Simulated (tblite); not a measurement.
**Geometry relaxation of C$_{5}$H$_{10}$GeS (charge +1) (part 1 of 4)**

C$_{5}$H$_{10}$GeS, charge +1, multiplicity 2, SMILES C[S+][GeH]1[CH2]C=C[CH2]1, computed with GFN2-xTB geometry optimisation, gas phase (tblite 0.8.0).

It belongs to a series of runs on one base structure; here: electron removed.

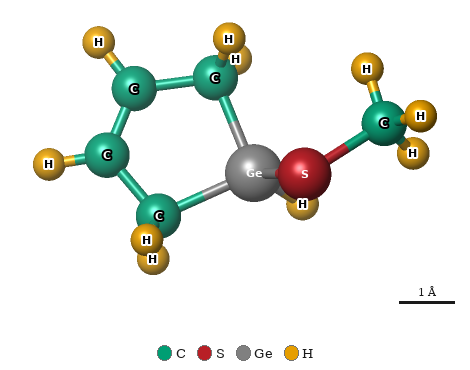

The structure as given in the input (ball-and-stick view, seen at a tilt). Sticks mark near contacts. Bond lengths as drawn: C–C 1.34 to 1.50 Å, C–Ge 1.93 to 1.94 Å, C–H 1.08 to 1.12 Å, C–S 1.82 Å, Ge–H 1.55 Å and Ge–S 2.21 Å.

The input:
```
{"job": {"kind": "relax", "xc": "GFN2-xTB", "basis": "xTB"}, "charge": 1, "multiplicity": 2}
C      3.032400     0.347300     0.089600
S      1.933200    -0.669800     1.118600
Ge     0.262700    -0.611200    -0.320100
C     -1.307200    -1.477100     0.381500
C     -2.308400    -0.388100     0.580700
C     -1.972200     0.864900     0.230500
C     -0.597700     1.123900    -0.320400
H      2.574500     1.354200    -0.065200
H      3.201700    -0.149500    -0.886000
H      3.994200     0.478000     0.608500
H      0.625800    -1.098400    -1.746900
H     -1.075200    -1.961800     1.367100
H     -1.693400    -2.235400    -0.320600
H     -3.288800    -0.602700     0.970300
H     -2.675800     1.690300     0.354800
H     -0.047400     1.824000     0.352700
H     -0.665200     1.523400    -1.346300
```

The first line tells a small driver script what to run in tblite; the rest is the geometry in Å.

Launched with:
```bash
OMP_NUM_THREADS=1 python <driver script> task.json out
```

What the program printed:
```
step      E/eV     max force
  0    -557.22920    1.671
  1    -557.35044    0.839
  2    -557.40135    0.441
  3    -557.42228    0.453
  4    -557.46134    0.399
  5    -557.48572    0.437
  6    -557.50483    0.311
  7    -557.51394    0.214
  8    -557.52024    0.205
  9    -557.52661    0.229
 10    -557.53395    0.276
 11    -557.54069    0.267
 12    -557.54649    0.194
 13    -557.55177    0.193
 14    -557.55756    0.182
 15    -557.56379    0.302
 16    -557.56913    0.284
 17    -557.57277    0.152
 18    -557.57533    0.099
 19    -557.57771    0.146
 20    -557.58028    0.200
 21    -557.58285    0.168
 22    -557.58539    0.110
 23    -557.58802    0.125
 24    -557.59083    0.172
 25    -557.59364    0.192
 26    -557.59592    0.131
 27    -557.59744    0.090
 28    -557.59869    0.109
 29    -557.59999    0.128
 30    -557.60122    0.110
 31    -557.60229    0.091
 32    -557.60327    0.077
 33    -557.60428    0.085
 34    -557.60540    0.101
 35    -557.60663    0.137
 36    -557.60813    0.134
 37    -557.61017    0.116
 38    -557.61297    0.138
 39    -557.61646    0.148
 40    -557.62029    0.175
 41    -557.62413    0.182
 42    -557.62825    0.234
 43    -557.63288    0.235
 44    -557.63734    0.194
 45    -557.64121    0.165
 46    -557.64310    0.229
 47    -557.64579    0.177
 48    -557.64728    0.102
 49    -557.64853    0.068
 50    -557.64901    0.079
 51    -557.65022    0.092
 52    -557.65120    0.072
 53    -557.65203    0.050
 54    -557.65258    0.060
 55    -557.65307    0.072
 56    -557.65351    0.067
 57    -557.65393    0.048
 58    -557.65434    0.040
 59    -557.65467    0.052
 60    -557.65502    0.053
 61    -557.65530    0.037
 62    -557.65553    0.033
 63    -557.65577    0.043
 64    -557.65605    0.046
 65    -557.65636    0.053
 66    -557.65666    0.042
 67    -557.65689    0.033
 68    -557.65710    0.029
 69    -557.65733    0.034
 70    -557.65758    0.036
 71    -557.65783    0.032
 72    -557.65805    0.036
 73    -557.65828    0.038
 74    -557.65858    0.048
 75    -557.65895    0.057
 76    -557.65934    0.046
 77    -557.65962    0.038
 78    -557.65978    0.038
 79    -557.65988    0.024
 80    -557.65994    0.022
 81    -557.65999    0.018
 82    -557.66004    0.015
 83    -557.66008    0.012
 84    -557.66010    0.012
 85    -557.66012    0.009
```

Trajectory as extended XYZ (Å, eV, eV/Å), 48 of the 86 frames kept, from step=0 to step=85:
```
17
Properties=species:S:1:pos:R:3:forces:R:3 step=0 energy=-557.22920
C     3.0324    0.3473    0.0896    0.3070   0.4440  -0.1910
S     1.9332   -0.6698    1.1186    0.6750   0.2490   0.0210
Ge    0.2627   -0.6112   -0.3201    0.5140  -0.9190  -1.2970
C    -1.3072   -1.4771    0.3815   -0.7390  -0.8620   0.9540
C    -2.3084   -0.3881    0.5807    0.1730   0.1370  -0.2470
C    -1.9722    0.8649    0.2305    0.1340   0.1410  -0.0040
C    -0.5977    1.1239   -0.3204   -0.5080   1.3370   0.3380
H     2.5745    1.3542   -0.0652    0.3490  -0.7480   0.0560
H     3.2017   -0.1495   -0.8860   -0.0810   0.3160   0.5140
H     3.9942    0.4780    0.6085   -0.4200  -0.1350  -0.1640
H     0.6258   -1.0984   -1.7469    0.1970   0.1790   0.4110
H    -1.0752   -1.9618    1.3671   -0.4670   0.0370  -0.7320
H    -1.6934   -2.2354   -0.3206   -0.0450   0.0330   0.5250
H    -3.2888   -0.6027    0.9703   -0.0340  -0.1800   0.0690
H    -2.6758    1.6903    0.3548    0.3660  -0.1840  -0.0890
H    -0.0474    1.8240    0.3527   -0.5030  -0.0340  -0.6440
H    -0.6652    1.5234   -1.3463    0.0830   0.1900   0.4810
17
Properties=species:S:1:pos:R:3:forces:R:3 step=2 energy=-557.40135
C     3.0422    0.3573    0.0853    0.0900  -0.0930   0.0800
S     1.9565   -0.6599    1.1170    0.1900   0.1370  -0.1350
Ge    0.2727   -0.6401   -0.3576   -0.1910  -0.1620   0.0170
C    -1.3285   -1.4960    0.4035   -0.0910   0.1340  -0.1490
C    -2.3065   -0.3842    0.5738   -0.0750  -0.0060  -0.0390
C    -1.9671    0.8668    0.2311   -0.0350  -0.0530   0.0630
C    -0.6150    1.1563   -0.3116   -0.0500  -0.1720  -0.0350
H     2.5852    1.3331   -0.0642    0.0520   0.0260  -0.0390
H     3.1999   -0.1389   -0.8706    0.0630   0.0680  -0.0210
H     3.9838    0.4742    0.6046    0.1500   0.0050   0.0650
H     0.6359   -1.0936   -1.7376    0.3440  -0.0380  -0.2260
H    -1.0916   -1.9665    1.3510   -0.2370  -0.3030   0.1820
H    -1.6984   -2.2382   -0.3021   -0.2680  -0.2420   0.2500
H    -3.2872   -0.6082    0.9714    0.0570  -0.0520  -0.0160
H    -2.6643    1.6858    0.3523    0.1090   0.0290   0.0120
H    -0.0621    1.8305    0.3344   -0.1030   0.4240  -0.0670
H    -0.6627    1.5335   -1.3319   -0.0040   0.2990   0.0600
17
Properties=species:S:1:pos:R:3:forces:R:3 step=4 energy=-557.46134
C     3.0555    0.3571    0.0885    0.1110   0.0390  -0.0230
S     1.9808   -0.6456    1.1060   -0.2980  -0.1470  -0.0060
Ge    0.2633   -0.6662   -0.3747   -0.1020   0.2420   0.2840
C    -1.3458   -1.5000    0.4069    0.0990  -0.1530  -0.0350
C    -2.3121   -0.3839    0.5676   -0.0280  -0.0900   0.0260
C    -1.9664    0.8647    0.2355    0.0010  -0.0110  -0.0220
C    -0.6245    1.1608   -0.3090    0.3290  -0.2160  -0.0680
H     2.5953    1.3249   -0.0668    0.0180   0.2320  -0.0320
H     3.2051   -0.1286   -0.8660    0.1550  -0.0640  -0.2380
H     3.9921    0.4729    0.6083    0.2950   0.0520   0.1010
H     0.6703   -1.0943   -1.7518    0.2780  -0.0580  -0.2150
H    -1.1206   -1.9914    1.3543   -0.1630  -0.0590   0.0770
H    -1.7243   -2.2599   -0.2722   -0.2970  -0.1980   0.0830
H    -3.2831   -0.6155    0.9709   -0.1320  -0.0210   0.0110
H    -2.6504    1.6872    0.3529   -0.0690   0.1540   0.1080
H    -0.0800    1.8670    0.3183   -0.1260   0.1740  -0.0040
H    -0.6623    1.5629   -1.3199   -0.0710   0.1250  -0.0480
17
Properties=species:S:1:pos:R:3:forces:R:3 step=5 energy=-557.48572
C     3.0649    0.3581    0.0895    0.1200   0.0970  -0.0890
S     1.9874   -0.6412    1.1003   -0.3830  -0.2070   0.0370
Ge    0.2567   -0.6750   -0.3783    0.0220   0.2920   0.1680
C    -1.3531   -1.5057    0.4082    0.0620  -0.2520   0.0170
C    -2.3154   -0.3856    0.5647    0.0030  -0.1130   0.0500
C    -1.9659    0.8633    0.2373    0.0470   0.0360  -0.0670
C    -0.6228    1.1593   -0.3089    0.2960  -0.0820  -0.0620
H     2.6012    1.3252   -0.0688    0.0560   0.2140  -0.0100
H     3.2110   -0.1244   -0.8682    0.1760  -0.0630  -0.2060
H     4.0023    0.4732    0.6122    0.2260   0.0490   0.0560
H     0.6939   -1.0958   -1.7632    0.1850  -0.0160  -0.0430
H    -1.1392   -2.0055    1.3574   -0.1060   0.0540   0.0310
H    -1.7438   -2.2751   -0.2548   -0.2580  -0.1300   0.0210
H    -3.2838   -0.6198    0.9710   -0.1670   0.0030   0.0030
H    -2.6446    1.6910    0.3555   -0.0710   0.1180   0.1300
H    -0.0921    1.8894    0.3096   -0.1270   0.0050   0.0100
H    -0.6636    1.5807   -1.3144   -0.0830  -0.0050  -0.0470
17
Properties=species:S:1:pos:R:3:forces:R:3 step=7 energy=-557.51394
C     3.0806    0.3626    0.0867    0.0230   0.0290  -0.0530
S     1.9806   -0.6436    1.0940   -0.1070  -0.0320  -0.0540
Ge    0.2513   -0.6742   -0.3792    0.0860   0.0880  -0.0820
C    -1.3614   -1.5216    0.4090   -0.0660  -0.0920  -0.0030
C    -2.3183   -0.3908    0.5633    0.0110  -0.0330   0.0270
C    -1.9631    0.8618    0.2367    0.0300  -0.0010  -0.0340
C    -0.6127    1.1562   -0.3117   -0.0690   0.1040  -0.0150
H     2.6122    1.3335   -0.0711    0.1450   0.0490   0.0240
H     3.2263   -0.1211   -0.8775    0.1510   0.0230  -0.0010
H     4.0215    0.4754    0.6178   -0.0170   0.0010  -0.0520
H     0.7286   -1.0971   -1.7744    0.0490   0.0600   0.2000
H    -1.1647   -2.0194    1.3637   -0.0020   0.1070   0.0210
H    -1.7778   -2.2981   -0.2337   -0.1420  -0.0290  -0.0240
H    -3.2912   -0.6240    0.9704   -0.0480   0.0560  -0.0570
H    -2.6391    1.6985    0.3644    0.0550  -0.0630   0.1070
H    -0.1113    1.9144    0.3005   -0.0460  -0.1250   0.0470
H    -0.6686    1.5994   -1.3099   -0.0520  -0.1400  -0.0500
17
Properties=species:S:1:pos:R:3:forces:R:3 step=9 energy=-557.52661
C     3.0871    0.3655    0.0822   -0.0270  -0.0540   0.0200
S     1.9690   -0.6473    1.0877    0.1540   0.1320  -0.1070
Ge    0.2537   -0.6655   -0.3817   -0.0900  -0.1140  -0.0430
C    -1.3672   -1.5322    0.4071   -0.0630   0.1010  -0.0650
C    -2.3180   -0.3938    0.5643   -0.0510  -0.0140  -0.0370
C    -1.9610    0.8588    0.2347   -0.0450  -0.0230   0.0500
C    -0.6125    1.1591   -0.3146   -0.1850   0.0000   0.0000
H     2.6262    1.3420   -0.0703    0.1290  -0.0220   0.0090
H     3.2433   -0.1190   -0.8823    0.0890   0.0600   0.0660
H     4.0281    0.4763    0.6164   -0.0800  -0.0400  -0.0340
H     0.7442   -1.0934   -1.7647    0.0480   0.0560   0.1280
H    -1.1726   -2.0159    1.3685    0.0450   0.0610   0.0030
H    -1.8002   -2.3081   -0.2292   -0.0490   0.0260   0.0190
H    -3.2980   -0.6209    0.9658    0.0470   0.0610  -0.0830
H    -2.6344    1.6974    0.3761    0.0800  -0.0970   0.0940
H    -0.1202    1.9139    0.3025    0.0190  -0.0330   0.0600
H    -0.6745    1.5950   -1.3137   -0.0200  -0.1000  -0.0810
17
Properties=species:S:1:pos:R:3:forces:R:3 step=11 energy=-557.54069
C     3.0955    0.3665    0.0773    0.0200  -0.0260   0.0150
S     1.9659   -0.6420    1.0720    0.1650   0.1400  -0.0350
Ge    0.2491   -0.6641   -0.3880   -0.1830  -0.1530   0.1210
C    -1.3803   -1.5412    0.4020   -0.0250   0.1100  -0.0380
C    -2.3212   -0.3973    0.5612   -0.1150  -0.0310  -0.0840
C    -1.9618    0.8519    0.2366   -0.0610   0.0420   0.0720
C    -0.6239    1.1634   -0.3180   -0.0370  -0.1060   0.0000
H     2.6543    1.3510   -0.0691    0.0410  -0.0040  -0.0340
H     3.2721   -0.1115   -0.8844    0.0130   0.0260  -0.0070
H     4.0324    0.4742    0.6137    0.0030  -0.0690   0.0780
H     0.7710   -1.0850   -1.7451    0.0660   0.0070  -0.0730
H    -1.1814   -2.0076    1.3730    0.0830   0.0430  -0.0670
H    -1.8341   -2.3200   -0.2195    0.0550   0.0690   0.0420
H    -3.3049   -0.6135    0.9544   -0.0070   0.0080  -0.0490
H    -2.6232    1.6907    0.3994   -0.0310   0.0100   0.1250
H    -0.1327    1.9127    0.3071    0.0150  -0.0020  -0.0180
H    -0.6838    1.5838   -1.3236   -0.0020  -0.0640  -0.0480
17
Properties=species:S:1:pos:R:3:forces:R:3 step=13 energy=-557.55177
C     3.1044    0.3670    0.0737    0.1170   0.0700  -0.0460
S     1.9740   -0.6289    1.0585   -0.0490   0.0130   0.0830
Ge    0.2356   -0.6737   -0.3868    0.0320  -0.0400   0.0710
C    -1.3933   -1.5424    0.3970   -0.0250  -0.0020   0.0320
C    -2.3304   -0.3995    0.5523   -0.1110   0.0020  -0.0380
C    -1.9663    0.8480    0.2427   -0.0200   0.1130   0.0100
C    -0.6353    1.1615   -0.3202    0.0770  -0.0800   0.0120
H     2.6790    1.3570   -0.0706   -0.0100   0.0370  -0.0580
H     3.2950   -0.1038   -0.8864   -0.0200  -0.0170  -0.0850
H     4.0357    0.4675    0.6171    0.0870  -0.0610   0.1280
H     0.7957   -1.0777   -1.7340    0.0210  -0.0060  -0.1000
H    -1.1826   -1.9978    1.3710    0.0670   0.0350  -0.0570
H    -1.8560   -2.3247   -0.2093    0.0750   0.0100  -0.0140
H    -3.3125   -0.6080    0.9427   -0.1300  -0.0550  -0.0010
H    -2.6172    1.6869    0.4263   -0.1020   0.0920   0.1350
H    -0.1418    1.9105    0.3080   -0.0090  -0.0350  -0.1090
H    -0.6910    1.5701   -1.3332    0.0000  -0.0750   0.0390
17
Properties=species:S:1:pos:R:3:forces:R:3 step=14 energy=-557.55756
C     3.1110    0.3685    0.0710    0.1290   0.0830  -0.0510
S     1.9779   -0.6213    1.0545   -0.1280  -0.0270   0.1080
Ge    0.2291   -0.6803   -0.3832    0.1780   0.0270  -0.0280
C    -1.3998   -1.5409    0.3948   -0.0410  -0.0360   0.0470
C    -2.3381   -0.3998    0.5465   -0.0680   0.0670  -0.0020
C    -1.9697    0.8490    0.2466   -0.0200   0.0690  -0.0060
C    -0.6395    1.1574   -0.3209    0.0610  -0.0400   0.0270
H     2.6900    1.3605   -0.0730   -0.0040   0.0370  -0.0570
H     3.3044   -0.1007   -0.8892   -0.0230  -0.0220  -0.0810
H     4.0386    0.4621    0.6224    0.0930  -0.0450   0.1020
H     0.8064   -1.0744   -1.7314   -0.0200   0.0000  -0.0560
H    -1.1792   -1.9913    1.3680    0.0360   0.0220  -0.0180
H    -1.8620   -2.3249   -0.2058    0.0600  -0.0450  -0.0470
H    -3.3193   -0.6066    0.9369   -0.1630  -0.0740   0.0070
H    -2.6177    1.6874    0.4431   -0.0860   0.0970   0.1140
H    -0.1450    1.9072    0.3060   -0.0030  -0.0330  -0.1320
H    -0.6942    1.5601   -1.3374    0.0000  -0.0810   0.0740
17
Properties=species:S:1:pos:R:3:forces:R:3 step=16 energy=-557.56913
C     3.1288    0.3743    0.0645    0.0320  -0.0020   0.0230
S     1.9792   -0.6067    1.0527   -0.0890   0.0230   0.0470
Ge    0.2270   -0.6907   -0.3775    0.2300   0.0890  -0.1400
C    -1.4134   -1.5369    0.3915   -0.0390  -0.0130   0.0000
C    -2.3570   -0.3967    0.5362   -0.0070   0.0430   0.0820
C    -1.9787    0.8544    0.2544   -0.0370  -0.0090   0.0110
C    -0.6459    1.1459   -0.3204   -0.0680   0.0310   0.0550
H     2.7105    1.3691   -0.0809    0.0580  -0.0120  -0.0250
H     3.3203   -0.0962   -0.8982   -0.0140  -0.0010   0.0210
H     4.0481    0.4492    0.6376    0.0310  -0.0040  -0.0230
H     0.8227   -1.0679   -1.7292   -0.0700   0.0090  -0.0020
H    -1.1688   -1.9766    1.3622   -0.0490   0.0050   0.0460
H    -1.8675   -2.3269   -0.2040    0.0290  -0.0940  -0.0530
H    -3.3406   -0.6077    0.9254   -0.0830  -0.0540  -0.0330
H    -2.6233    1.6929    0.4810    0.0370   0.0280   0.0240
H    -0.1486    1.8983    0.2959    0.0460   0.0340  -0.0990
H    -0.6999    1.5343   -1.3422   -0.0050  -0.0720   0.0660
17
Properties=species:S:1:pos:R:3:forces:R:3 step=18 energy=-557.57533
C     3.1388    0.3765    0.0632   -0.0480  -0.0570   0.0540
S     1.9749   -0.5981    1.0550    0.0160   0.0860  -0.0030
Ge    0.2374   -0.6903   -0.3811   -0.0340   0.0480  -0.0110
C    -1.4210   -1.5356    0.3896    0.0290   0.0140  -0.0450
C    -2.3670   -0.3945    0.5364    0.0210  -0.0380   0.0410
C    -1.9850    0.8573    0.2591   -0.0250  -0.0630   0.0670
C    -0.6518    1.1414   -0.3168   -0.0620   0.0270   0.0380
H     2.7231    1.3724   -0.0862    0.0820  -0.0250   0.0060
H     3.3263   -0.0946   -0.9012   -0.0010  -0.0070   0.0740
H     4.0551    0.4429    0.6436    0.0000   0.0060  -0.0680
H     0.8264   -1.0648   -1.7307   -0.0410   0.0030  -0.0570
H    -1.1673   -1.9698    1.3618   -0.0700   0.0180   0.0120
H    -1.8675   -2.3330   -0.2057    0.0360  -0.0200   0.0000
H    -3.3551   -0.6117    0.9180    0.0060  -0.0210  -0.0560
H    -2.6240    1.6979    0.4998    0.0690   0.0000  -0.0100
H    -0.1473    1.8974    0.2849    0.0530   0.0780  -0.0310
H    -0.7029    1.5187   -1.3406   -0.0310  -0.0490  -0.0100
```

Cost: the GFN2-xTB geometry optimisation behind this (17 atoms in its input) took 0.63 s of wall time on one thread of Arm Neoverse V2, with a peak memory of 0.18 GiB. The host was shared with other jobs, which can slow a run.
